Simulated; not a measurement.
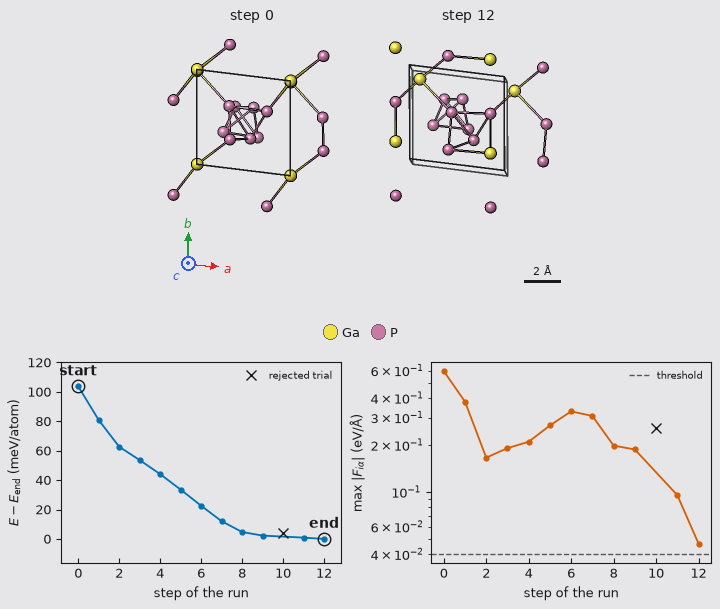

First and last geometry of a relaxation of a crystal of GaP$_{4}$ (a generated structure, set up in P1) (coarse preliminary run), with the history of the run. A ball-and-stick model of the cell of the calculation, seen along the c axis.

Level of theory: DFT PBE, scalar-relativistic, plane waves, PAW.

The input:
```yaml
crystal:
  lattice:
    - [5.2417294356, 0.0, 0.0]
    - [-0.6366258275, 5.2548374534, 0.0]
    - [-0.1357945127, -0.8051719634, 9.8797674607]
  atoms:
    - { symbol: Ga, position: [0.0053669751, 0.0007612853, 0.9499599235] }
    - { symbol: Ga, position: [0.0070436053, 0.9880677999, 0.6447827993] }
    - { symbol: P, position: [0.284924103, 0.3753330821, 0.2868616721] }
    - { symbol: P, position: [0.3559533726, 0.3039256024, 0.8220574358] }
    - { symbol: P, position: [0.6093136477, 0.6706413662, 0.3430383127] }
    - { symbol: P, position: [0.7516730197, 0.647092032, 0.7891343539] }
    - { symbol: P, position: [0.4110148951, 0.657757835, 0.1425029175] }
    - { symbol: P, position: [0.3475596435, 0.6560844974, 0.7105284625] }
    - { symbol: P, position: [0.653685889, 0.36096096, 0.1837435808] }
    - { symbol: P, position: [0.5734648492, 0.3393755397, 0.6273905419] }
basis:
  ecutwfc: 420
kpoints:
  mp_grid: { grid: [4, 4, 2] }
hamiltonian:
  xc: pbe
scf:
  occupations: { method: gaussian, width: 0.1 }
  lower_state_search: "off"
output:
  forces: true
  stress: true
  eigenvalues: true
relax:
  adjacent_minimum: "off"
  f_tol: 0.04
  max_steps: 70
  cell: { stress_tol: 0.4 }
```

Launched with:
```bash
dft run input.yaml --threads 1 --pin off --max-ram 2560MiB --backend cpu --events-out ev --progress --plain --runs-dir out
```

Q: What do the curves and the structures tell?

A: The run was cut off at its time limit before the relaxation converged, so the last structure is only a point on the way. After 11 accepted moves (12 points after the start) the energy has fallen by 104 meV per atom. Largest force component: 0.59 eV/Å at the start, 0.047 eV/Å at the end. The pressure goes from 0.19 to −0.04 GPa. The line search rejected the trial step at point 10 of the run, counted from 0. Ga1 moves most relative to the cell: 1.27 Å along [−1 1 0]. By element the largest moves are Ga 1.27 Å, P 0.84 Å. The drawn cell changes as follows: a 5.242 → 5.321 Å (+1.5 %), b 5.293 → 5.228 Å (−1.2 %), c 9.913 → 9.898 Å (−0.2 %), α 94.5° → 90.9°, β 90.8° → 93.1°, γ 96.9° → 97.2°; the volume changes by +0.2 %. Among the contacts that change: Ga1–P6 4.232 → 2.655 Å, Ga1–P4 4.158 → 2.655 Å, Ga1–P6 (another image) 2.586 → 3.251 Å, Ga1–P4 (another image) 2.690 → 3.286 Å. New near contacts form, among them: Ga1–P4 (4.16 → 2.66 Å), Ga1–P6 (4.23 → 2.66 Å). Bond angles that change, for instance: P4–P8–P6 71.5° → 87.8°, Ga2–P8–P10 144.6° → 129.6°, P4–P10–P6 70.4° → 84.9°. The space group stays P1 (No. 1). Cost: 9 min on 1 thread of Intel(R) Xeon(R) Processor @ 2.50GHz (Skylake/Cascade Lake), with other jobs on the host, peak memory 0.54 GiB.

| step | E − E(0), meV/atom | largest force component, eV/Å | pressure, GPa | volume, Å³/atom | note |
| --- | --- | --- | --- | --- | --- |
| 0 | 0.00 | 0.5950 | 0.19 | 27.213 |  |
| 1 | -22.89 | 0.3789 | -0.13 | 27.621 |  |
| 2 | -41.09 | 0.1661 | -0.25 | 27.665 |  |
| 3 | -50.13 | 0.1911 | -0.26 | 27.388 |  |
| 4 | -59.68 | 0.2099 | -0.17 | 27.201 |  |
| 5 | -70.20 | 0.2671 | -0.10 | 26.949 |  |
| 6 | -81.18 | 0.3286 | 0.15 | 26.755 |  |
| 7 | -91.68 | 0.3072 | 0.34 | 26.631 |  |
| 8 | -99.04 | 0.1984 | 0.49 | 26.682 |  |
| 9 | -101.48 | 0.1874 | -0.08 | 27.320 |  |
| 10 | -99.47 | 0.2571 | -0.18 | 27.249 | rejected |
| 11 | -102.86 | 0.0956 | -0.14 | 27.336 |  |
| 12 | -103.75 | 0.0468 | -0.04 | 27.271 |  |

Limits of the set-up: without a dispersion correction the spacing of layers or molecules that only dispersion holds together is unreliable.
